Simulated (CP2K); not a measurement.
# O 1s spectrum of nitric acid

The O K edge of one free molecule of nitric acid (NHO₃), computed by linear-response time-dependent DFT in CP2K (PBE with 45 % exact exchange, aug-cc-pVTZ basis) at a relaxed geometry; the core level is corrected by the GW2X method. Each line is drawn as a Gaussian of 0.4 eV full width. Dashed lines mark the ionisation thresholds.

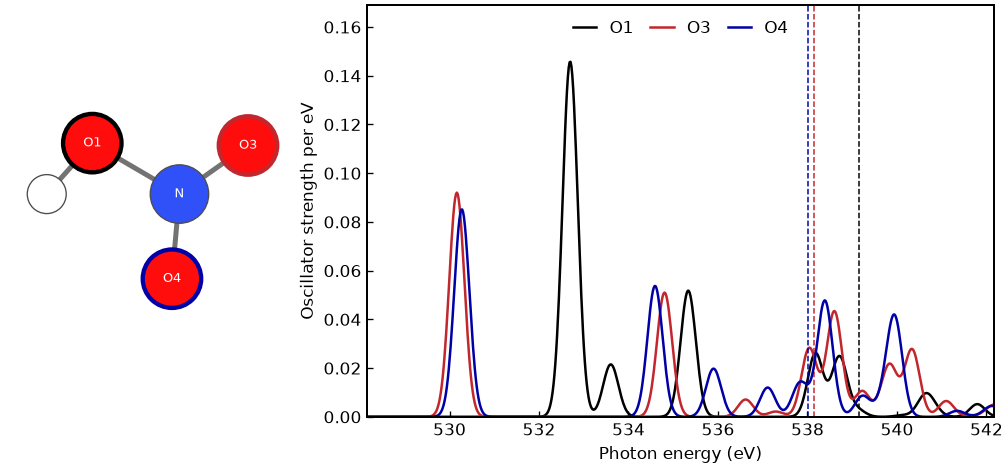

The first maxima lie at 530.2 eV for O3 (bonded to N at 1.207 Å), 530.3 eV for O4 (bonded to N at 1.221 Å) and 532.7 eV for O1 (bonded to N and H). The level of O1 is the deepest: its ionisation energy, 539.1 eV, exceeds that of O4 by 1.1 eV. Vibrations and relativity are left out; lines and thresholds can be off by up to about 3 eV. Lines above the threshold stand for a continuum and depend on the basis set.

Measured cost: 38 s on 2 threads of Arm Neoverse V1, shared host (CP2K, core-level spectrum, PBEh(45%), all-electron, HNO3, 5 atoms, basis aug-cc-pVTZ).
